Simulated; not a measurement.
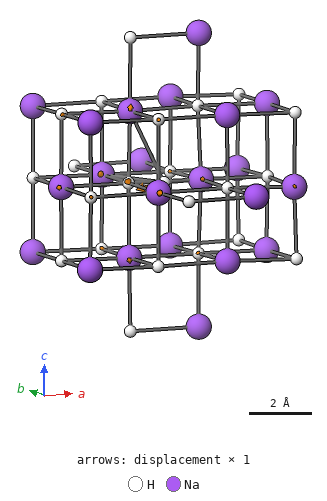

A relaxation of a defect cell of composition H₃₃Na₃₂ (cell charge +1). The starting structure is drawn; orange arrows show the displacements, at their true length.

The picture is a ball-and-stick view of the atoms within 5.0 Å of the atom that moves most (axes of the cell of the calculation (origin shifted)), seen slightly off an axis.

Computed with DFT, PBEsol, PAW, plane waves. (plane-wave cutoff 420 eV; k-point mesh 1 × 1 × 1; mesh shifted by (0.25, 0.25, 0.25); no spin polarisation; atoms relaxed in a fixed cell; force threshold 0.03 eV/Å; at most 80 steps)

Q: Describe the change and its energy.

A: The atom that moves furthest is an H atom (0.97 Å along [−3 1 −1]). Largest moves by element: H 0.97 Å, Na 0.26 Å. The cell doesn't change. Some distances before and after: H–Na 1.293 → 2.398 Å, H–H 1.252 → 0.767 Å, H–Na 2.438 → 2.833 Å, H–Na 2.430 → 2.810 Å. Among the angles between lasting bonds that change: H–Na–H 179.7° → 166.5°, H–Na–H 179.4° → 166.4°, H–Na–H 179.4° → 166.5°. The energy falls by 3.815 eV per cell of the calculation in 9 geometry steps. Largest force component: 9.7 eV/Å at the start, 0.011 eV/Å at the end.

Limits of the set-up: the cell is charged, on a uniform background, and energies carry no finite-size correction.

Time and hardware: the run behind this (65 atoms in its input, 3 SCF iterations) took 8.5 s on one NVIDIA GB300 GPU, with 8 threads of Arm Neoverse V2. Launch command: `dft run in.yaml --threads 8 --pin off --max-ram 118750MiB --runs-dir r --events-out ev --progress --plain --backend cuda --devices 0,`. The host was shared, and the program was a development build.
